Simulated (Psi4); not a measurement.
# PH2 (SMILES [PH2]), step by step, part 2 of 2

Psi4 1.11. The steps go on from the part before.

### 3 The harmonic vibrations at UM06-2X/cc-pVTZ (density fitting) (run 2)

File h2p.xyz:

```xyz
3
H2P
P      0.551909    -0.217777     0.177010
H      0.051519     1.106118     0.240489
H     -0.661591    -0.695185    -0.376273
```

File run.py:

```python
import psi4

psi4.set_memory(1600000000)
psi4.set_num_threads(1)
psi4.set_output_file('psi4.out', False)

with open('h2p.xyz') as f:
    atoms = ''.join(f.readlines()[2:])
molecule = psi4.geometry('0 2\n' + atoms + '')

psi4.set_options({
    'basis': 'cc-pVTZ',
    'reference': 'uks',
    't': 298.15,
    'rotational_symmetry_number': 2,
})

energy_value, wavefunction = psi4.frequencies("m06-2x", molecule=molecule, return_wfn=True)
print('E =', round(energy_value, 9))
print('wavenumbers / cm^-1:', wavefunction.frequencies().np.round(1))
for k in ('ZPVE', 'ENTHALPY', 'GIBBS FREE ENERGY'):
    print(f'{k}: {psi4.variable(k):.8f} Eh')
for k, v in sorted(psi4.core.scalar_variables().items()):
    print(f'{k:45s} {v:18.10f}')
```

Launch:

```
$ python run.py
```

psi4.out, cut to the lines that bear on the results:

```text
[...]
  Running in cs symmetry.
[...]
  Nuclear repulsion =   11.466590175726070
[...]
  Multiplicity = 2
[...]
  Nalpha       = 9
  Nbeta        = 8
[...]
    Number of basis functions: 62
[...]
   @DF-UKS iter   1:  -342.47161886066925   -3.41359e-01   4.64764e-03 DIIS/ADIIS
[...]
  Running in c1 symmetry.
[...]
   @DF-UKS iter  10:  -342.49150059251934   -8.92442e-12   3.69517e-09 DIIS
[...]
   @S^2 Observed:                7.545711126E-01
[...]
  @DF-UKS Final Energy:  -342.49150059251934
   => Energetics <=
    Nuclear Repulsion Energy =             11.4665800412834482
    One-Electron Energy =                -495.7458827664709702
    Two-Electron Energy =                 153.1170362027015983
    DFT Exchange-Correlation Energy =     -11.3292340700334133
    Empirical Dispersion Energy =           0.0000000000000000
    VV10 Nonlocal Energy =                  0.0000000000000000
    Total Energy =                       -342.4915005925192872
  UHF NO Occupations:
  HONO-2 :    7  A 1.9995671
  HONO-1 :    8  A 1.9984481
[...]
  -Total Gradient:
     Atom            X                  Y                   Z
    ------   -----------------  -----------------  -----------------
       1       -0.000187671498     0.000033590747     0.000000094516
       2       -0.000090850245    -0.000070387281     0.000000188726
       3        0.000065998436     0.000142643104    -0.000000288095
[...]
  ==> Harmonic Vibrational Analysis <==
[...]
  Freq [cm^-1]                1143.0176           2436.9988           2440.1483
[...]
  IR activ [km/mol]            18.1527             47.4191             60.3710
[...]
  Total E_0, Enthalpy at 0 [K]                                                         -342.47778565 [Eh]
[...]
  Total H, Enthalpy at  298.15 [K]                                                     -342.47398770 [Eh]
[...]
  Total G, Gibbs energy at  298.15 [K]                                                 -342.49810396 [Eh]
[...]
```

The script printed:

```text
E = -342.491500591
wavenumbers / cm^-1: [1143.  2437.  2440.1]
ZPVE: 0.01371494 Eh
ENTHALPY: -342.47398770 Eh
GIBBS FREE ENERGY: -342.49810396 Eh
CURRENT ENERGY                                   -342.4915005912
CURRENT REFERENCE ENERGY                         -342.4915005912
DD SOLVATION ENERGY                                 0.0000000000
DFT FUNCTIONAL TOTAL ENERGY                      -342.4915005912
DFT TOTAL ENERGY                                 -342.4915005912
DFT VV10 ENERGY                                     0.0000000000
DFT XC ENERGY                                     -11.3292343978
ENTHALPY                                         -342.4739877027
ENTHALPY CORRECTION                                 0.0175128886
FINDIF NUMBER                                      11.0000000000
GIBBS FREE ENERGY                                -342.4981039594
GIBBS FREE ENERGY CORRECTION                       -0.0066033681
GRID ELECTRONS ALPHA                                8.9999981455
GRID ELECTRONS BETA                                 7.9999980842
GRID ELECTRONS TOTAL                               16.9999962297
NUCLEAR REPULSION ENERGY                           11.4665901757
ONE-ELECTRON ENERGY                              -495.7459033502
PCM POLARIZATION ENERGY                             0.0000000000
PE ENERGY                                           0.0000000000
SCF ITERATION ENERGY                             -342.4915005912
SCF ITERATIONS                                     10.0000000000
SCF TOTAL ENERGY                                 -342.4915005912
THERMAL ENERGY                                   -342.4749318872
THERMAL ENERGY CORRECTION                           0.0165687040
TWO-ELECTRON ENERGY                               153.1170469810
ZERO K ENTHALPY                                  -342.4777856470
ZPVE                                                0.0137149442
```

Run time: 83 s. Hardware: 1 thread of Intel Xeon Platinum 8259CL at 2.50GHz (Skylake/Cascade Lake), shared host; peak memory 0.64 GiB.

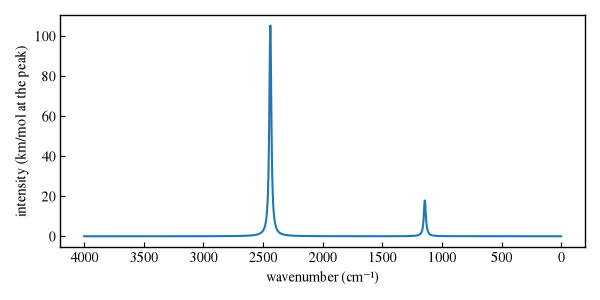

Harmonic infrared spectrum, unscaled, lines broadened by 10 cm⁻¹.

### 4 A single-point energy at UCCSD(T)/def2-TZVP (run 3)

h2p.xyz is that of step 3.

File calc.py:

```python
import psi4

psi4.set_memory(1600000000)
psi4.set_num_threads(1)
psi4.core.set_output_file('run.log', False)

with open('h2p.xyz') as f:
    atoms = ''.join(f.readlines()[2:])
geom = psi4.geometry('0 2\n' + atoms + 'symmetry c1')

psi4.set_options({
    'reference': 'uhf',
    'scf_type': 'pk',
    'num_frozen_docc': 5,
})

energy_value = psi4.energy('ccsd(t)/def2-TZVP')
print(f'total energy {energy_value:.8f} hartree = {energy_value * 27.211386:.5f} eV')
```

Launch:

```
$ python calc.py
```

run.log, cut to the lines that bear on the results:

```text
[...]
  Running in c1 symmetry.
[...]
  Nuclear repulsion =   11.466590175726072
[...]
  Multiplicity = 2
[...]
  Nalpha       = 9
  Nbeta        = 8
[...]
    Number of basis functions: 49
[...]
   @UHF iter   1:  -341.85744655328494   -4.74242e-01   4.16487e-03 ADIIS/DIIS
[...]
   @UHF iter  12:  -341.88202611021654   -1.41540e-11   8.74285e-09 DIIS
[...]
   @S^2 Observed:                7.695007796E-01
[...]
  @UHF Final Energy:  -341.88202611021654
   => Energetics <=
    Nuclear Repulsion Energy =             11.4665901757260720
    One-Electron Energy =                -495.5837727978579323
    Two-Electron Energy =                 142.2351565119153065
    Total Energy =                       -341.8820261102165432
  UHF NO Occupations:
  HONO-2 :    7  A 1.9993797
  HONO-1 :    8  A 1.9911650
  HONO-0 :    9  A 1.0000000
  LUNO+0 :   10  A 0.0088350
  LUNO+1 :   11  A 0.0006203
[...]
 Multipole Moments:
 ------------------------------------------------------------------------------------
     Multipole            Electronic (a.u.)      Nuclear  (a.u.)        Total (a.u.)
 ------------------------------------------------------------------------------------
 L = 1.  Multiply by 2.5417464519 to convert [e a0] to [Debye]
 Dipole X            :          1.3846364           -1.6131720           -0.2285356
 Dipole Y            :         -0.6705576            0.7811142            0.1105565
 Dipole Z            :          0.0000000           -0.0000000            0.0000000
 Magnitude           :                                                    0.2538725
[...]
      * MP2 total energy                      = -342.011149205514641
[...]
      * CCSD total energy                     = -342.039233895401367
[...]
      * CCSD(T) total energy                     = -342.044374776695577
```

Standard output:

```text
total energy -342.04437478 hartree = -9307.50151 eV
```

Run time: 5.1 s. Hardware: 1 thread of Intel Xeon Platinum 8259CL at 2.50GHz (Skylake/Cascade Lake), shared host; peak memory 0.24 GiB.

### 5 Summary of results

This closing draws on all 2 parts.

| quantity | value |
| --- | --- |
| run 1, UM06-2X/cc-pVTZ: total energy at the end | -342.49150 Eh |
| run 1, UM06-2X/cc-pVTZ: dipole moment | 0.62 D |
| run 1, UM06-2X/cc-pVTZ: HOMO energy (highest over α and β) | -7.99 eV |
| run 1, UM06-2X/cc-pVTZ: LUMO energy (lowest over α and β) | -2.43 eV |
| run 1, UM06-2X/cc-pVTZ: ⟨S²⟩ | 0.755 |
| run 2, UM06-2X/cc-pVTZ: lowest harmonic wavenumber | 1143 cm⁻¹ |
| run 2, UM06-2X/cc-pVTZ: highest harmonic wavenumber | 2440 cm⁻¹ |
| run 2, UM06-2X/cc-pVTZ: zero-point energy | 36.0 kJ/mol |
| run 2, UM06-2X/cc-pVTZ: ideal-gas entropy at 298.15 K (symmetry number 2 as used) | 50.8 cal/(mol K) |
| run 3, UCCSD(T)/def2-TZVP: total energy | -342.04437 Eh |
| run 3, UCCSD(T)/def2-TZVP: HOMO energy (Hartree–Fock orbitals) (highest over α and β) | -10.23 eV |
| run 3, UCCSD(T)/def2-TZVP: LUMO energy (Hartree–Fock orbitals) (lowest over α and β) | 1.05 eV |
| run 3, UCCSD(T)/def2-TZVP: correlation energy (5 core orbitals frozen) | -162.3 mEh |
| run 3, UCCSD(T)/def2-TZVP: (T) correction | -5.14 mEh |
| run 3, UCCSD(T)/def2-TZVP: ⟨S²⟩ of the reference determinant | 0.770 |
| run 3, UCCSD(T)/def2-TZVP: T1 diagnostic | 0.022 |

The optimisation (run 1, UM06-2X/cc-pVTZ) took 3 steps and changed the energy by -0.089 eV. All 3 modes (run 2, UM06-2X/cc-pVTZ) are real, so the shape is a minimum at this level. The triples (run 3, UCCSD(T)/def2-TZVP) make up 3.2 % of the correlation energy.
